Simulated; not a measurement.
**Sn3Se2S: a closer look at a trial structure**

Aim: for this structure of Sn3Se2S, compute bands, density of states and charges and locate the band edges and the effective masses.

Program: an electronic-structure code. Level of theory: DFT PBE, scalar-relativistic, plane waves, PAW. These are calculated values, not measurements.

1 further run of the same task is left out (set aside as unsound or not needed).

## Step 1: The system as given

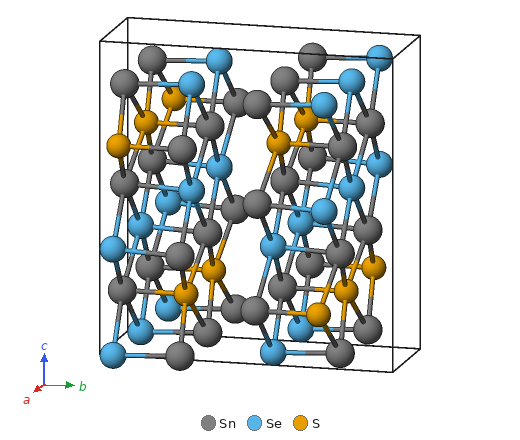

The starting structure, seen slightly off an axis (tin grey, selenium blue, sulfur amber). 2×1×1 cells are drawn. The cell drawn here is the conventional one.

Coordinates:

```cif
data_structure
_symmetry_space_group_name_H-M 'Cmcm'
_symmetry_Int_Tables_number 63
_cell_length_a 4.2326
_cell_length_b 11.9834
_cell_length_c 12.7281
_cell_angle_alpha 90.000
_cell_angle_beta 90.000
_cell_angle_gamma 90.000
_cell_volume 645.57
loop_
_atom_site_label
_atom_site_type_symbol
_atom_site_symmetry_multiplicity
_atom_site_Wyckoff_symbol
_atom_site_fract_x
_atom_site_fract_y
_atom_site_fract_z
_atom_site_occupancy
Sn1 Sn 8 f 0.50000 0.13213 0.40897 1
Sn2 Sn 4 c 0.50000 0.12428 0.75000 1
Se1 Se 8 f 0.50000 0.36044 0.41943 1
S1 S 4 c 0.50000 0.34122 0.75000 1
```

The cell was relaxed beforehand at this level, from a generated guess; it is a trial structure. At a tolerance of 0.02 Å it has space group Cmcm (No. 63); it has 26.90 Å³/atom, an uncorrected energy of -0.43 eV/atom over the elements.

## Step 2: Bands, states and charges

The input, input.yaml:

```yaml
crystal:
  lattice:
    - [2.1162780561, -5.9916931695, 0.0]
    - [2.1162780561, 5.9916931695, 0.0]
    - [0.0, 0.0, 12.7281189946]
  atoms:
    - { symbol: Sn, position: [0.3678718913, 0.6321281087, 0.9089661303] }
    - { symbol: Sn, position: [0.3757161925, 0.6242838075, 0.25] }
    - { symbol: Sn, position: [0.3678718913, 0.6321281087, 0.5910338697] }
    - { symbol: Sn, position: [0.6321281087, 0.3678718913, 0.0910338697] }
    - { symbol: Sn, position: [0.6321281087, 0.3678718913, 0.4089661303] }
    - { symbol: Sn, position: [0.6242838075, 0.3757161925, 0.75] }
    - { symbol: Se, position: [0.1395570588, 0.8604429412, 0.9194283103] }
    - { symbol: Se, position: [0.1395570588, 0.8604429412, 0.5805716897] }
    - { symbol: Se, position: [0.8604429412, 0.1395570588, 0.0805716897] }
    - { symbol: Se, position: [0.8604429412, 0.1395570588, 0.4194283103] }
    - { symbol: S, position: [0.158779557, 0.841220443, 0.25] }
    - { symbol: S, position: [0.841220443, 0.158779557, 0.75] }
basis:
  ecutwfc: 420
kpoints:
  mp_grid: { grid: [10, 10, 4] }
  band_path:
    path:
      - [[0.0, 0.0, 0.0], [-0.5, 0.5, 0.0], [-0.28118791, 0.71881209, 0.0]]
      - [[0.28118791, 0.28118791, 0.0], [0.0, 0.0, 0.0], [0.0, 0.0, 0.5], [0.28118791, 0.28118791, 0.5]]
      - [[-0.28118791, 0.71881209, 0.5], [-0.5, 0.5, 0.5], [-0.5, 0.5, 0.0]]
      - [[0.0, 0.0, 0.0], [0.0, 0.5, 0.0], [0.0, 0.5, 0.5], [0.0, 0.0, 0.5], [-0.5, 0.5, 0.5]]
    npoints: 10
hamiltonian:
  xc: pbe
scf:
  occupations: { method: gaussian, width: 0.02 }
  n_extra_bands: 30
output:
  forces: true
  stress: true
  eigenvalues: true
  populations: true
  dos: { projected: true, de: 0.02, nscf_kmesh: { grid: [12, 12, 5] } }
  bader: false
  write_density: true
  write_potential: true
  elf: true
  volumetric_format: npy
```

On the command line:

```bash
> dft run input.yaml --threads 1 --pin off --max-ram 2560MiB --backend cpu --events-out ev --progress --plain --runs-dir out
```

Output:

```text
Warning: RAYON_NUM_THREADS=1 ignored (pool sized by the plan → 1); use --threads N
scf.n_extra_bands = 30 over 80 filled bands (N_el = 160.0): the run solves 110 bands
Engine: dft, aarch64-unknown-linux-gnu
Pseudopotentials: kind: paw
Pseudopotential: Sn, paw, valence charge 14, recommended cutoff 420 eV (normal), Sn.paw
Pseudopotential: Se, paw, valence charge 16, recommended cutoff 420 eV (normal), Se.paw
Pseudopotential: S, paw, valence charge 6, recommended cutoff 420 eV (normal), S.paw
Functional definition: PBE
  parameter kappa = 0.804
  parameter beta = 0.06672455060314922
  exchange = pbe_x(kappa = kappa, mu = beta*pi^2/3)
  correlation = pbe_c(beta = beta)
Crystal: 12 atoms, lattice volume = 322.787 Å³
Basis set: ecut = 420 eV, 6313 PW (Γ), exchange–correlation on 90×90×180 points (8 copies of the dense FFT grid, shifted against one another)
Bands: 110, of which v1, the nominal top of the filled ones, is band 80 counted from 1 (79 counted from 0)
Symmetry: 8 space group operations
Space group: Cmcm (ITA 63), of the structure as read, at distance tolerance 6.9e-5 Å
k-points: 93 of 400
Non-local potential: Sn, projectors of the file, l = 0: 2, l = 1: 2, l = 2: 2, l = 3: 2
Non-local potential: Se, projectors of the file, l = 0: 2, l = 1: 2, l = 2: 3, l = 3: 1
Non-local potential: S, projectors of the file, l = 0: 2, l = 1: 2, l = 2: 2
PAW form: soft (Blöchl's): semilocal exchange-correlation on the pseudo side does not see the compensation charge
PAW one-centre angular grid: Sn, 590 points (default); XC on 64 Gauss nodes
PAW one-centre angular grid: Se, 590 points (default); XC on 64 Gauss nodes
PAW one-centre angular grid: S, 110 points (default); XC on 64 Gauss nodes
Initial density: superposition of atomic densities (neutral atoms: chi_scale 0, normalization atom), corrected by the library's trained network
Initial wavefunctions: pseudopotential atomic-orbital guess
Functional: x = pbe(κ = 0.804, μ = 0.2195149727645171), c = pbe(β = 0.06672455060314922)
SCF iter   1: F=—  HF=-59830.843315 eV  |F-HF|=—  |Δ(HF+E_count)|=         —  Δρ=1.08e-3  dr2=3.03e-3  ethr=1.77e-3  ⟨swp⟩=6.0  Hψ=40963  notcnv=0  defer=963
preconditioner: auto → Resta (q_TF=auto, 2.427 Å⁻¹)  ε∞=2.5  [insulator: Δε(μ)=0.260 eV  Ē_g=18.386 eV  σ=0.020 eV  W_gap=1.00  n_scr=84 (ndim 8)  ℏωp=22.6 eV  f_vac=0.000  D(μ)=0.00/eV (n_scr^D=0)  ε∞_Penn≈2.5]
SCF iter   2: F=—  HF=-59830.839971 eV  |F-HF|=—  |Δ(HF+E_count)|=   3.34e-3  Δρ=6.55e-4  dr2=1.34e-3  ethr=1.90e-6  ⟨swp⟩=2.1  Hψ=19734  notcnv=0  defer=2048
SCF iter   3: F=—  HF=-59830.840454 eV  |F-HF|=—  |Δ(HF+E_count)|=   4.83e-4  Δρ=2.57e-4  dr2=1.94e-4  ethr=8.37e-7  ⟨swp⟩=2.0  Hψ=13590  notcnv=0  defer=2048
SCF iter   4: F=—  HF=-59830.840622 eV  |F-HF|=—  |Δ(HF+E_count)|=   1.68e-4  Δρ=7.20e-5  dr2=1.64e-5  ethr=1.21e-7  ⟨swp⟩=2.0  Hψ=10844  notcnv=0  defer=2048
SCF iter   5: F=—  HF=-59830.840539 eV  |F-HF|=—  |Δ(HF+E_count)|=   8.31e-5  Δρ=2.91e-5  dr2=2.00e-6  ethr=1.02e-8  ⟨swp⟩=2.0  Hψ=15450  notcnv=0  defer=2048
SCF iter   6: F=—  HF=-59830.840537 eV  |F-HF|=—  |Δ(HF+E_count)|=   1.40e-6  Δρ=9.68e-6  dr2=2.56e-7  ethr=1.25e-9  ⟨swp⟩=2.0  Hψ=15450  notcnv=0  defer=2048
SCF iter   7: F=-59830.840537 eV  HF=-59830.840537 eV  |F-HF|=1.78e-9  |Δ(HF+E_count)|=   1.39e-8  Δρ=1.50e-6  dr2=9.45e-9  ethr=6.25e-11  ⟨swp⟩=18.2  Hψ=84624  notcnv=0
SCF 1 converged in 7 iterations: F = -59830.840537 eV  dr2 = 9.45e-9
NSCF: frozen V_eff on 114 k-points
NSCF: frozen V_eff on 129 k-points
SCF converged after 7 iterations
Free energy (F): -59830.840537 eV
Harris-Foulkes:  -59830.840537 eV  (|F-HF|=1.78e-9)
Internal energy: -59830.840537 eV  (E = F + TS)
E sigma→0 (E₀):  -59830.840537 eV
Fermi energy:    8.561239 eV
--- Per-component energies (eV) ---
  E_band       = -2163.581268
  E_kinetic    = 1794.186027
  E_local      = -16277.911762  (includes V_loc(G=0)·N_el)
  E_nonlocal   = -2522.787923
  E_hartree    = 8611.469566
  E_xc         = -2908.860413
  E_vxc        = -1144.563073  (∫ρ·V_xc dr)
  E_paw        = -33645.066670  (= ΣΔE_a)
  E_vpaw       = -1235.447232  (= ΣTr[D̂ρ^β])
  E_aug_tail   = -0.002437  (compensation charges beyond the density's cutoff)
  E_ewald      = -14881.866927
  E_smearing   = -0.000000  (= −TS)
  E_closure    = 0.000000  (closes the sum)
  Σ components = -59830.840537   (vs F -59830.840537, Δ=0.00e0)
--- Forces (eV/Å), atoms counted from 1 ---
  atom   1  Sn    -0.00000000    -0.00099683     0.00224224
  atom   2  Sn     0.00000000     0.00264755     0.00000000
  atom   3  Sn    -0.00000000    -0.00099683    -0.00224224
  atom   4  Sn    -0.00000000     0.00099683    -0.00224224
  atom   5  Sn    -0.00000000     0.00099683     0.00224224
  atom   6  Sn     0.00000000    -0.00264755     0.00000000
  atom   7  Se     0.00000000     0.00164032    -0.00242837
  atom   8  Se     0.00000000     0.00164032     0.00242837
  atom   9  Se     0.00000000    -0.00164032     0.00242837
  atom  10  Se     0.00000000    -0.00164032    -0.00242837
  atom  11  S      0.00000000    -0.00481314     0.00000000
  atom  12  S      0.00000000     0.00481314     0.00000000
  max |Σ_I F_I| component: 4.12e-17 eV/Å
--- Stress (GPa, compression-positive) ---
       -0.008022       0.000000       0.000000
        0.000000      -0.013027       0.000000
        0.000000       0.000000      -0.017597
  P = ⅓ Tr σ = -0.0129 GPa (-0.129 kbar)
--- Band table (eV; the first three rows and the last of 93) ---
  k-point 0: bands = ["-38.9866", "-38.9866", "-38.9866", "-38.9866", "-38.9853", "-38.9853", "-38.9851", "-38.9851", "-38.9849", "-38.9849", "-38.9849", "-38.9849", "-38.9807", "-38.9807", "-38.9807", "-38.9807", "-38.9804", "-38.9804", "-38.9802", "-38.9802", "-13.1216", "-13.1200", "-13.1143", "-13.1136", "-13.1130", "-13.1129", "-13.1084", "-13.1080", "-13.0913", "-13.0855", "-13.0823", "-13.0805", "-13.0793", "-13.0792", "-13.0791", "-13.0777", "-13.0711", "-13.0684", "-13.0659", "-13.0650", "-13.0628", "-13.0621", "-13.0615", "-13.0593", "-13.0428", "-13.0400", "-13.0267", "-13.0266", "-13.0213", "-13.0187", "-5.2914", "-4.8088", "-4.7647", "-4.0222", "-3.9302", "-3.8447", "1.1738", "1.1896", "1.7464", "1.8275", "2.2623", "3.0584", "3.4491", "4.1096", "4.1895", "4.8640", "5.1348", "5.4444", "5.6083", "5.7491", "6.1468", "6.1554", "6.4367", "6.4723", "6.7014", "7.2436", "7.5136", "7.5155", "7.6354", "7.6637", "10.0546", "10.0810", "10.2296", "10.3137", "10.3202", "10.3320", "10.9715", "11.1227", "11.9382", "12.2824", "12.3345", "12.8704", "12.8953", "12.9130", "13.0587", "13.0912", "13.2300", "13.2878", "13.6758", "14.4348", "14.8552", "14.9001", "14.9263", "16.3382", "16.3567", "16.6978", "16.8203", "16.9652", "16.9716", "17.2763"]
  k-point 1: bands = ["-38.9866", "-38.9866", "-38.9866", "-38.9866", "-38.9853", "-38.9853", "-38.9851", "-38.9851", "-38.9849", "-38.9849", "-38.9849", "-38.9849", "-38.9807", "-38.9807", "-38.9807", "-38.9807", "-38.9804", "-38.9804", "-38.9802", "-38.9802", "-13.1212", "-13.1201", "-13.1143", "-13.1138", "-13.1131", "-13.1130", "-13.1082", "-13.1080", "-13.0907", "-13.0862", "-13.0837", "-13.0813", "-13.0804", "-13.0795", "-13.0767", "-13.0752", "-13.0720", "-13.0693", "-13.0655", "-13.0644", "-13.0635", "-13.0624", "-13.0609", "-13.0595", "-13.0424", "-13.0404", "-13.0267", "-13.0266", "-13.0209", "-13.0190", "-5.2569", "-4.9952", "-4.5527", "-4.1282", "-3.8851", "-3.8456", "1.0886", "1.4190", "1.4352", "2.1173", "2.2201", "2.9529", "3.4738", "3.8312", "4.5170", "5.0129", "5.1809", "5.2696", "5.4956", "5.6374", "6.1181", "6.3616", "6.3731", "6.5354", "6.7073", "7.1606", "7.2964", "7.6018", "7.7211", "7.9741", "9.4177", "9.6858", "9.9672", "10.4105", "10.8457", "10.8869", "10.9947", "11.8219", "11.9400", "12.0907", "12.3724", "12.5838", "12.7961", "12.8058", "12.9148", "13.0115", "13.2103", "13.3613", "13.3835", "13.9007", "14.6868", "15.0218", "15.8078", "15.9618", "16.2574", "16.9582", "17.0891", "17.1307", "17.1740", "17.3080"]
  k-point 2: bands = ["-38.9866", "-38.9866", "-38.9866", "-38.9866", "-38.9853", "-38.9853", "-38.9851", "-38.9851", "-38.9849", "-38.9849", "-38.9849", "-38.9849", "-38.9807", "-38.9807", "-38.9807", "-38.9807", "-38.9804", "-38.9804", "-38.9802", "-38.9802", "-13.1205", "-13.1205", "-13.1142", "-13.1142", "-13.1132", "-13.1132", "-13.1080", "-13.1080", "-13.0888", "-13.0888", "-13.0830", "-13.0830", "-13.0800", "-13.0800", "-13.0744", "-13.0744", "-13.0716", "-13.0716", "-13.0646", "-13.0646", "-13.0633", "-13.0633", "-13.0601", "-13.0601", "-13.0414", "-13.0414", "-13.0266", "-13.0266", "-13.0199", "-13.0199", "-5.1556", "-5.1556", "-4.3228", "-4.3228", "-3.8542", "-3.8542", "1.1740", "1.1740", "1.7858", "1.7858", "2.6416", "2.6416", "3.5985", "3.5985", "4.9075", "4.9075", "5.3122", "5.3122", "5.3374", "5.3374", "6.2182", "6.2182", "6.5962", "6.5962", "6.7996", "6.7996", "7.4584", "7.4584", "8.0433", "8.0433", "9.2546", "9.2546", "10.0185", "10.0185", "11.5058", "11.5058", "11.6109", "11.6109", "11.7748", "11.7748", "12.5902", "12.5902", "12.6462", "12.6462", "12.8373", "12.8373", "13.1090", "13.1090", "13.3979", "13.3979", "15.1078", "15.1078", "15.5739", "15.5739", "17.0928", "17.0928", "17.3489", "17.3489", "17.4101", "17.4101"]
  k-point 92: bands = ["-38.9866", "-38.9866", "-38.9866", "-38.9866", "-38.9852", "-38.9852", "-38.9852", "-38.9852", "-38.9849", "-38.9849", "-38.9848", "-38.9848", "-38.9807", "-38.9807", "-38.9807", "-38.9807", "-38.9804", "-38.9804", "-38.9802", "-38.9802", "-13.1211", "-13.1211", "-13.1137", "-13.1137", "-13.1126", "-13.1126", "-13.1076", "-13.1076", "-13.0895", "-13.0895", "-13.0818", "-13.0818", "-13.0763", "-13.0763", "-13.0749", "-13.0749", "-13.0730", "-13.0730", "-13.0691", "-13.0691", "-13.0632", "-13.0632", "-13.0613", "-13.0613", "-13.0352", "-13.0352", "-13.0252", "-13.0252", "-13.0225", "-13.0225", "-4.9553", "-4.9553", "-4.3085", "-4.3085", "-4.0944", "-4.0944", "0.6916", "0.6916", "1.0784", "1.0784", "2.5740", "2.5740", "5.0408", "5.0408", "5.3740", "5.3740", "5.8281", "5.8281", "6.3418", "6.3418", "6.4996", "6.4996", "6.7287", "6.7287", "7.1089", "7.1089", "7.4056", "7.4056", "7.6236", "7.6236", "8.9429", "8.9429", "9.7900", "9.7900", "10.4609", "10.4609", "10.4695", "10.4695", "11.0029", "11.0029", "11.7330", "11.7330", "12.4308", "12.4308", "12.9476", "12.9476", "13.2053", "13.2053", "13.8012", "13.8012", "14.9480", "14.9480", "15.0180", "15.0180", "15.9067", "15.9067", "16.2506", "16.2506", "16.4377", "16.4377"]
--- Löwdin populations: 12 sites ---
  site symbol       q [e]
     0     Sn     13.5834
     1     Sn     13.5942
     2     Sn     13.5834
     3     Sn     13.5834
     4     Sn     13.5834
     5     Sn     13.5942
     6     Se     16.3227
     7     Se     16.3227
     8     Se     16.3227
     9     Se     16.3227
    10      S      6.3954
    11      S      6.3954
  spilling = 0.002475 (of n_electrons = 160.000000)
```

Wall time 9.8 min (1 thread of Arm Neoverse V2, shared host); peak memory 2.1 GiB.

Site by site:

| atom | Löwdin electrons |
| --- | --- |
| Sn1 | 13.58 |
| Sn2 | 13.59 |
| Sn3 | 13.58 |
| Sn4 | 13.58 |
| Sn5 | 13.58 |
| Sn6 | 13.59 |
| Se7 | 16.32 |
| Se8 | 16.32 |
| Se9 | 16.32 |
| Se10 | 16.32 |
| S11 | 6.40 |
| S12 | 6.40 |

The Löwdin counts miss 0.40 of the 160 electrons, which the atomic orbitals do not span, so they are no charges.

bands.tsv at the labelled points (eV, zero at the valence-band top; the bands nearest the gap):

```
point  band 77  band 78  band 79  band 80  band 81  band 82  band 83  band 84
    Γ    -0.92    -0.92    -0.80    -0.77     1.62     1.65     1.79     1.88
    Y    -0.96    -0.80    -0.27     0.00     0.26     0.44     0.60     1.11
   C0    -1.88    -1.68    -1.20    -0.22     0.87     1.13     1.43     1.49
   Σ0    -1.88    -1.68    -1.20    -0.22     0.87     1.13     1.43     1.49
    Γ    -0.92    -0.92    -0.80    -0.77     1.62     1.65     1.79     1.88
    Z    -0.98    -0.98    -0.39    -0.39     0.82     0.82     1.58     1.58
   A0    -1.46    -1.46    -0.88    -0.88     0.74     0.74     2.08     2.08
   E0    -1.46    -1.46    -0.88    -0.88     0.74     0.74     2.08     2.08
    T    -1.03    -1.03    -0.81    -0.81     0.51     0.51     1.36     1.36
    Y    -0.96    -0.80    -0.27     0.00     0.26     0.44     0.60     1.11
    Γ    -0.92    -0.92    -0.80    -0.77     1.62     1.65     1.79     1.88
    S    -1.87    -1.63    -0.77    -0.41     1.12     1.16     1.30     2.01
    R    -1.61    -1.61    -1.13    -1.13     1.71     1.71     1.91     1.91
    Z    -0.98    -0.98    -0.39    -0.39     0.82     0.82     1.58     1.58
    T    -1.03    -1.03    -0.81    -0.81     0.51     0.51     1.36     1.36
```

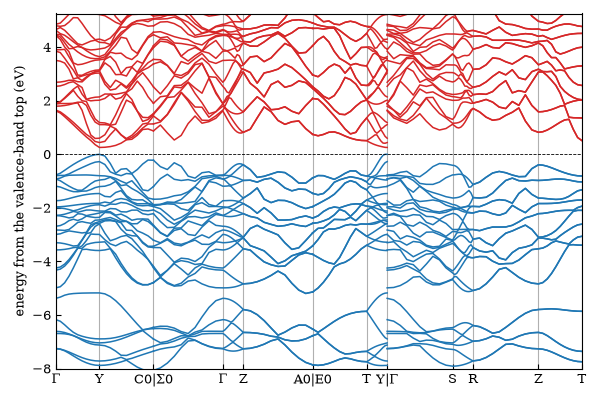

Bands along the path; filled bands blue, empty bands red. Deeper bands lie below the window drawn.

States per cell in windows of 1 eV, from dos.tsv and pdos.tsv (zero at the valence-band top):

| from | to | total | Sn 5s | Sn 5p | Se 4p | S 3p |
| --- | --- | --- | --- | --- | --- | --- |
| -8 | -7 | 5.44 | 3.53 | 0.20 | 0.97 | 0.57 |
| -7 | -6 | 5.71 | 3.55 | 0.20 | 0.96 | 0.53 |
| -6 | -5 | 1.07 | 0.45 | 0.13 | 0.21 | 0.11 |
| -5 | -4 | 4.05 | 0.16 | 1.53 | 1.45 | 0.87 |
| -4 | -3 | 8.18 | 0.24 | 2.56 | 3.14 | 2.10 |
| -3 | -2 | 10.25 | 0.51 | 2.16 | 4.78 | 2.57 |
| -2 | -1 | 8.10 | 0.97 | 1.40 | 4.06 | 1.49 |
| -1 | 0 | 5.16 | 1.02 | 0.74 | 2.33 | 0.92 |
| 0 | 1 | 1.20 | 0.09 | 0.82 | 0.09 | 0.05 |
| 1 | 2 | 6.63 | 0.24 | 4.80 | 0.60 | 0.32 |
| 2 | 3 | 7.85 | 0.22 | 5.29 | 1.13 | 0.54 |
| 3 | 4 | 8.36 | 0.18 | 5.04 | 1.36 | 0.60 |
| 4 | 5 | 9.35 | 0.10 | 5.37 | 1.52 | 0.66 |
| 5 | 6 | 5.61 | 0.02 | 2.08 | 0.72 | 0.32 |

A further 112 or so states lie below the table's range.

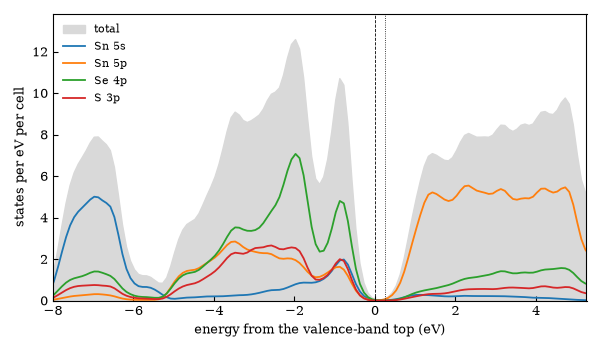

Total and projected density of states, smoothed over about 0.40 eV. The dotted line marks the lowest empty level found on the path.

Axes a, b and c in the maps are those of this run's conventional cell (a, b, c = 4.233, 11.983, 12.728 Å).

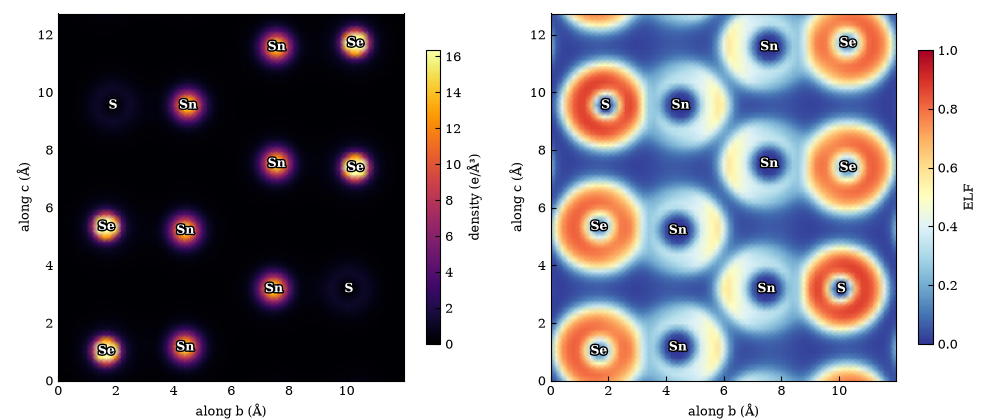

Density (left) and ELF (right) in a lattice plane of the grid's cell (edges 11.98 and 12.73 Å, at 0.000 of the third edge), which holds Sn and Se and S. Only atoms in the plane are labelled; the density scale stops at 16.35 e/Å³. Both are smooth fields of the valence electrons: close to the nuclei they are not physical.

The highest ELF values outside the cores: 0.88 in the shell around S, 0.8 Å from S; 0.82 in the shell around Se, 0.9 Å from Se; 0.57 beside Sn, off the lines to its neighbours, 1.4 Å from Sn.

(Part 1 of 2 ends here.)
